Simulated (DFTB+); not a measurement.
# C3H4F2: geometry relaxation (part 1 of 2)

System: C3H4F2, SMILES FC=CCF.
Method: GFN1-xTB, R-SCC, dispersion built in (DFTB+ 25.1).

The geometry comes from this level: PBE0-D4/def2-TZVP.

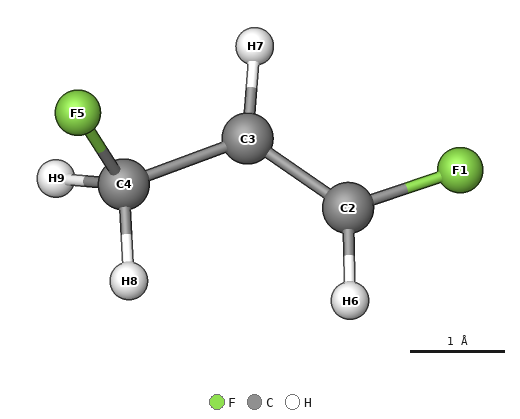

The structure as given in the input (ball-and-stick view, seen at a tilt; atoms are numbered from 1 in the order of the input).

Key numbers:

| quantity | value |
| --- | --- |
| outcome | converged |
| Mermin free energy | −18.749120 hartree |
| basis functions | 28 |
| largest force | 0.064 eV/Å |
| HOMO | −12.53 eV |
| LUMO | −7.29 eV |
| dipole moment | 2.28 D |
| hardware | 1 thread of Intel Xeon @ 2.50GHz (Skylake/Cascade Lake), 32 GiB of memory available, shared host |
| wall time | 0.61 s |
| peak memory | 0.072 GiB |

Notes:

Settings noted for this run: gtol.

Input (dftb_in.hsd):
```
# GFN1-XTB geometry optimisation
Geometry = GenFormat {
  9 C
  F C H
     1  1     -2.209900     -0.026000      1.314000
     2  2     -1.254900     -0.268300      0.418300
     3  2     -0.069300      0.309000      0.473200
     4  2      0.980100     -0.003600     -0.525800
     5  1      1.279200      1.118700     -1.286000
     6  3     -1.566100     -0.985700     -0.334400
     7  3      0.150200      1.024100      1.258600
     8  3      0.654400     -0.794800     -1.207600
     9  3      1.910300     -0.315800     -0.041200
}
Driver = GeometryOptimisation {
  Optimiser = Rational {}
  MaxSteps = 200
  Convergence {
    GradElem = 0.001
  }
  AppendGeometries = Yes
}
Hamiltonian = xTB {
  Method = "GFN1-xTB"
  SCCTolerance = 1e-08
}
Analysis {
  PrintForces = Yes
}
Options {
  WriteResultsTag = Yes
}
InputVersion = 25.1
```

Command:
```bash
dftb+ > run.log
```

What the program printed:
```
|  DFTB+ development version (commit: a23bfb2)

Reading input file 'dftb_in.hsd'
Parser version: 14

--------------------------------------------------------------------------------

Processed input in HSD format written to 'dftb_pin.hsd'

Starting initialization...
--------------------------------------------------------------------------------
OpenMP threads:              1
Chosen random seed:          1040050166
Current stacksize:           unlimited
Mode:                        Geometry optimisation relaxation
Self consistent charges:     Yes
SCC-tolerance:                 0.100000E-07
Max. scc iterations:                    100
Shell resolved Hubbard:      Yes
Spin polarisation:           No
Nr. of up electrons:            15.000000
Nr. of down electrons:          15.000000
Periodic boundaries:         No
Electronic solver:           Relatively robust
Mixer:                       Broyden mixer
Mixing parameter:                  0.200000
Nr. of chrg. vec. in memory:            100
Max. SCC-cycles:                        100
Max. nr. of geometry steps:             200
tblite library version:      0.3.0
-> parametrization:          GFN1-xTB
-> repulsion:                Yes
-> dispersion:               Yes
-> halogen bonding:          Yes
-> electrostatics:           Yes
   -> isotropic:             Yes
   -> anisotropic:           No
   -> third-order:           Yes
Electronic temperature:              0.950045E-03 H      0.258520E-01 eV
Initial charges:             Set automatically (system chrg:   0.000E+00)
Included shells:             F:  s, p
                             C:  s, p
                             H:  s, s2
Extra options:
                             Mulliken analysis
                             Force calculation
Force type                   original

--------------------------------------------------------------------------------

***  Geometry step: 0

 iSCC Total electronic   Diff electronic      SCC error
    1   -0.18812668E+02    0.00000000E+00    0.11164540E+01
    2   -0.18866754E+02   -0.18812668E+02    0.84315822E+00
    3   -0.18874753E+02   -0.54086393E-01    0.44368789E+00
    4   -0.18879347E+02   -0.79985658E-02    0.30625829E+00
    5   -0.18892782E+02   -0.45943537E-02    0.10110684E+00
    6   -0.18895727E+02   -0.13434704E-01    0.21853075E-01
    7   -0.18895830E+02   -0.29451886E-02    0.41401800E-02
    8   -0.18895833E+02   -0.10291008E-03    0.85285312E-03
    9   -0.18895833E+02   -0.35015062E-05    0.36860702E-03
   10   -0.18895833E+02   -0.75604994E-07    0.13466173E-03
   11   -0.18895833E+02   -0.19551585E-07    0.17631070E-03
   12   -0.18895833E+02    0.42874433E-08    0.24890613E-04
   13   -0.18895833E+02   -0.52512483E-08    0.12824826E-04
   14   -0.18895833E+02   -0.12138557E-09    0.12713994E-05
   15   -0.18895833E+02   -0.27895908E-10    0.29632155E-07
   16   -0.18895833E+02   -0.29842795E-12    0.13818920E-07
   17   -0.18895833E+02    0.10658141E-13    0.23477007E-08

Total Energy:                      -18.7485133148 H         -510.1730 eV
Extrapolated to 0K:                -18.7485133148 H         -510.1730 eV
Total Mermin free energy:          -18.7485133148 H         -510.1730 eV
Force related energy:              -18.7485133148 H         -510.1730 eV

total energy  -1.8748513E+01 H       energy change -1.8748513E+01 H
gradient norm  1.9323419E-02 H/a0    max. gradient  8.4838765E-03 H/a0
step length    0.0000000E+00 a0      max. step      0.0000000E+00 a0

--------------------------------------------------------------------------------

***  Geometry step: 1

 iSCC Total electronic   Diff electronic      SCC error
    1   -0.18896161E+02    0.00000000E+00    0.43421283E-02
    2   -0.18896164E+02   -0.32791988E-03    0.33060167E-02
    3   -0.18896165E+02   -0.25876459E-05    0.16263163E-02
    4   -0.18896165E+02   -0.13730879E-05    0.76663070E-03
    5   -0.18896165E+02   -0.44114390E-07    0.87160773E-04
    6   -0.18896165E+02   -0.16251089E-07    0.84113649E-05
    7   -0.18896165E+02   -0.20645246E-08    0.48094254E-05
    8   -0.18896165E+02   -0.16072477E-10    0.51014439E-06
    9   -0.18896165E+02   -0.57305272E-11    0.13910921E-06
   10   -0.18896165E+02   -0.53290705E-13    0.22572194E-07
   11   -0.18896165E+02    0.00000000E+00    0.60527221E-08

Total Energy:                      -18.7487738764 H         -510.1801 eV
Extrapolated to 0K:                -18.7487738764 H         -510.1801 eV
Total Mermin free energy:          -18.7487738764 H         -510.1801 eV
Force related energy:              -18.7487738764 H         -510.1801 eV

total energy  -1.8748774E+01 H       energy change -2.6056160E-04 H
gradient norm  8.8515515E-03 H/a0    max. gradient  4.4660181E-03 H/a0
step length    1.9323419E-02 a0      max. step      8.4838765E-03 a0

--------------------------------------------------------------------------------

***  Geometry step: 2

 iSCC Total electronic   Diff electronic      SCC error
    1   -0.18896212E+02    0.00000000E+00    0.35388591E-02
    2   -0.18896213E+02   -0.47078405E-04    0.27119631E-02
    3   -0.18896214E+02   -0.11446184E-05    0.10322019E-02
    4   -0.18896214E+02   -0.74958253E-06    0.40644260E-03
    5   -0.18896214E+02    0.32588510E-08    0.35236344E-04
    6   -0.18896214E+02   -0.84671825E-08    0.68193148E-05
    7   -0.18896214E+02   -0.49622884E-09    0.37554951E-05
    8   -0.18896214E+02   -0.55599969E-11    0.40917840E-06
    9   -0.18896214E+02   -0.28812508E-11    0.32893164E-07
   10   -0.18896214E+02   -0.21316282E-13    0.75333316E-08

Total Energy:                      -18.7488660347 H         -510.1826 eV
Extrapolated to 0K:                -18.7488660347 H         -510.1826 eV
Total Mermin free energy:          -18.7488660347 H         -510.1826 eV
Force related energy:              -18.7488660347 H         -510.1826 eV

total energy  -1.8748866E+01 H       energy change -9.2158311E-05 H
gradient norm  5.5909867E-03 H/a0    max. gradient  2.1240732E-03 H/a0
step length    1.7134322E-02 a0      max. step      8.6387079E-03 a0

--------------------------------------------------------------------------------

***  Geometry step: 3

 iSCC Total electronic   Diff electronic      SCC error
    1   -0.18895810E+02    0.00000000E+00    0.81569476E-03
    2   -0.18895810E+02    0.40395314E-03    0.64014100E-03
    3   -0.18895810E+02   -0.16714292E-07    0.19607628E-03
    4   -0.18895810E+02   -0.68955934E-08    0.22289241E-04
    5   -0.18895810E+02   -0.36428602E-08    0.23984565E-05
    6   -0.18895810E+02   -0.12528645E-09    0.11135242E-05
    7   -0.18895810E+02   -0.17230661E-11    0.52918433E-06
    8   -0.18895810E+02   -0.45474735E-12    0.13515832E-06
    9   -0.18895810E+02   -0.67501560E-13    0.13951374E-07
   10   -0.18895810E+02    0.71054274E-14    0.18233886E-08

Total Energy:                      -18.7489045387 H         -510.1837 eV
Extrapolated to 0K:                -18.7489045387 H         -510.1837 eV
Total Mermin free energy:          -18.7489045387 H         -510.1837 eV
Force related energy:              -18.7489045387 H         -510.1837 eV

total energy  -1.8748905E+01 H       energy change -3.8504082E-05 H
gradient norm  5.3045015E-03 H/a0    max. gradient  2.4815571E-03 H/a0
step length    1.0545725E-02 a0      max. step      4.4594298E-03 a0

--------------------------------------------------------------------------------

***  Geometry step: 4

 iSCC Total electronic   Diff electronic      SCC error
    1   -0.18895071E+02    0.00000000E+00    0.20141502E-02
    2   -0.18895071E+02    0.73903503E-03    0.11953846E-02
    3   -0.18895072E+02   -0.26781557E-06    0.51063988E-03
    4   -0.18895072E+02   -0.11035625E-06    0.18235929E-03
    5   -0.18895072E+02   -0.16973409E-08    0.29579838E-04
    6   -0.18895072E+02   -0.49067772E-08    0.43048614E-05
    7   -0.18895072E+02   -0.27479530E-09    0.22350915E-05
    8   -0.18895072E+02   -0.76383344E-12    0.18957749E-06
    9   -0.18895072E+02   -0.78870244E-12    0.25264285E-07
   10   -0.18895072E+02   -0.17763568E-13    0.36455936E-08

Total Energy:                      -18.7489627559 H         -510.1852 eV
Extrapolated to 0K:                -18.7489627559 H         -510.1852 eV
Total Mermin free energy:          -18.7489627559 H         -510.1852 eV
Force related energy:              -18.7489627559 H         -510.1852 eV

total energy  -1.8748963E+01 H       energy change -5.8217182E-05 H
gradient norm  3.8797052E-03 H/a0    max. gradient  1.7277856E-03 H/a0
step length    2.4163551E-02 a0      max. step      1.0539741E-02 a0

--------------------------------------------------------------------------------

***  Geometry step: 5

 iSCC Total electronic   Diff electronic      SCC error
    1   -0.18894738E+02    0.00000000E+00    0.99622085E-03
    2   -0.18894738E+02    0.33395455E-03    0.73295304E-03
    3   -0.18894738E+02   -0.20391401E-06    0.24899686E-03
    4   -0.18894738E+02   -0.13292916E-06    0.12414586E-03
    5   -0.18894738E+02   -0.30117064E-09    0.20621725E-04
    6   -0.18894738E+02   -0.85482199E-09    0.34505930E-05
    7   -0.18894738E+02   -0.10851053E-09    0.16484844E-05
    8   -0.18894738E+02   -0.12789769E-11    0.19860060E-06
    9   -0.18894738E+02   -0.45119464E-12    0.26036629E-07
   10   -0.18894738E+02   -0.14210855E-13    0.47826814E-08

Total Energy:                      -18.7489786690 H         -510.1857 eV
Extrapolated to 0K:                -18.7489786690 H         -510.1857 eV
Total Mermin free energy:          -18.7489786690 H         -510.1857 eV
Force related energy:              -18.7489786690 H         -510.1857 eV

total energy  -1.8748979E+01 H       energy change -1.5913034E-05 H
gradient norm  2.6513940E-03 H/a0    max. gradient  1.2533599E-03 H/a0
step length    9.7282370E-03 a0      max. step      3.9666217E-03 a0

--------------------------------------------------------------------------------

***  Geometry step: 6

 iSCC Total electronic   Diff electronic      SCC error
    1   -0.18894757E+02    0.00000000E+00    0.80096041E-03
    2   -0.18894757E+02   -0.18875943E-04    0.60533653E-03
    3   -0.18894757E+02   -0.11766909E-06    0.24127209E-03
    4   -0.18894757E+02   -0.72492689E-07    0.10489091E-03
    5   -0.18894757E+02   -0.67553785E-09    0.20588170E-04
    6   -0.18894757E+02   -0.36572345E-09    0.27071900E-05
    7   -0.18894757E+02   -0.93891117E-10    0.11032318E-05
    8   -0.18894757E+02   -0.85265128E-12    0.14008444E-06
    9   -0.18894757E+02   -0.15987212E-12    0.90254251E-08

Total Energy:                      -18.7489887718 H         -510.1859 eV
Extrapolated to 0K:                -18.7489887718 H         -510.1859 eV
Total Mermin free energy:          -18.7489887718 H         -510.1859 eV
Force related energy:              -18.7489887718 H         -510.1859 eV

total energy  -1.8748989E+01 H       energy change -1.0102817E-05 H
gradient norm  2.4621965E-03 H/a0    max. gradient  1.1311619E-03 H/a0
step length    7.1995752E-03 a0      max. step      3.1818690E-03 a0

--------------------------------------------------------------------------------

***  Geometry step: 7

 iSCC Total electronic   Diff electronic      SCC error
    1   -0.18894862E+02    0.00000000E+00    0.74595256E-03
    2   -0.18894862E+02   -0.10465434E-03    0.56635402E-03
    3   -0.18894862E+02   -0.74759701E-07    0.21127754E-03
    4   -0.18894862E+02   -0.49293501E-07    0.70706607E-04
    5   -0.18894862E+02   -0.18962965E-09    0.12049286E-04
    6   -0.18894862E+02   -0.28553515E-09    0.20468536E-05
    7   -0.18894862E+02   -0.33374192E-10    0.69416923E-06
    8   -0.18894862E+02   -0.62527761E-12    0.11322533E-06
    9   -0.18894862E+02   -0.67501560E-13    0.83056011E-08

Total Energy:                      -18.7490021562 H         -510.1863 eV
Extrapolated to 0K:                -18.7490021562 H         -510.1863 eV
Total Mermin free energy:          -18.7490021562 H         -510.1863 eV
Force related energy:              -18.7490021562 H         -510.1863 eV

total energy  -1.8749002E+01 H       energy change -1.3384448E-05 H
gradient norm  3.1409711E-03 H/a0    max. gradient  1.5230325E-03 H/a0
step length    1.0744840E-02 a0      max. step      4.7141401E-03 a0

--------------------------------------------------------------------------------

***  Geometry step: 8

 iSCC Total electronic   Diff electronic      SCC error
    1   -0.18895155E+02    0.00000000E+00    0.59107182E-03
    2   -0.18895155E+02   -0.29272483E-03    0.44994366E-03
    3   -0.18895155E+02   -0.41659014E-07    0.17442217E-03
    4   -0.18895155E+02   -0.24447296E-07    0.11121844E-03
    5   -0.18895155E+02    0.11056400E-09    0.10311143E-04
    6   -0.18895155E+02   -0.77157836E-09    0.14410504E-05
    7   -0.18895155E+02   -0.30137670E-10    0.43484781E-06
    8   -0.18895155E+02   -0.54711791E-12    0.21975906E-06
    9   -0.18895155E+02   -0.46185278E-13    0.37224219E-07
   10   -0.18895155E+02   -0.71054274E-14    0.27657232E-08

Total Energy:                      -18.7490244870 H         -510.1869 eV
Extrapolated to 0K:                -18.7490244870 H         -510.1869 eV
Total Mermin free energy:          -18.7490244870 H         -510.1869 eV
Force related energy:              -18.7490244870 H         -510.1869 eV

total energy  -1.8749024E+01 H       energy change -2.2330763E-05 H
gradient norm  4.0167041E-03 H/a0    max. gradient  2.1456697E-03 H/a0
step length    2.1273954E-02 a0      max. step      9.1889679E-03 a0

--------------------------------------------------------------------------------

***  Geometry step: 9

 iSCC Total electronic   Diff electronic      SCC error
    1   -0.18895431E+02    0.00000000E+00    0.76644585E-03
    2   -0.18895431E+02   -0.27644312E-03    0.43357952E-03
    3   -0.18895431E+02   -0.24298050E-07    0.15119032E-03
    4   -0.18895431E+02   -0.90280281E-08    0.44529655E-04
    5   -0.18895431E+02   -0.26387070E-09    0.12783726E-04
    6   -0.18895431E+02   -0.33179504E-09    0.22340253E-05
    7   -0.18895431E+02   -0.29743319E-10    0.51961089E-06
    8   -0.18895431E+02   -0.45474735E-12    0.12333656E-06
    9   -0.18895431E+02   -0.35527137E-13    0.81535436E-08

Total Energy:                      -18.7490488306 H         -510.1876 eV
Extrapolated to 0K:                -18.7490488306 H         -510.1876 eV
Total Mermin free energy:          -18.7490488306 H         -510.1876 eV
Force related energy:              -18.7490488306 H         -510.1876 eV

total energy  -1.8749049E+01 H       energy change -2.4343633E-05 H
gradient norm  3.8759007E-03 H/a0    max. gradient  1.9022607E-03 H/a0
step length    2.7349257E-02 a0      max. step      1.1516293E-02 a0

--------------------------------------------------------------------------------

***  Geometry step: 10

 iSCC Total electronic   Diff electronic      SCC error
    1   -0.18895542E+02    0.00000000E+00    0.77051660E-03
    2   -0.18895542E+02   -0.11042377E-03    0.58317871E-03
    3   -0.18895542E+02   -0.12482902E-06    0.22112718E-03
    4   -0.18895542E+02   -0.80888135E-07    0.85529546E-04
    5   -0.18895542E+02   -0.21193713E-09    0.13221698E-04
    6   -0.18895542E+02   -0.46689408E-09    0.35761711E-05
    7   -0.18895542E+02   -0.43065995E-10    0.10695171E-05
    8   -0.18895542E+02   -0.12079227E-11    0.22288507E-06
    9   -0.18895542E+02   -0.13500312E-12    0.37239201E-07
   10   -0.18895542E+02   -0.71054274E-14    0.43130229E-08
```
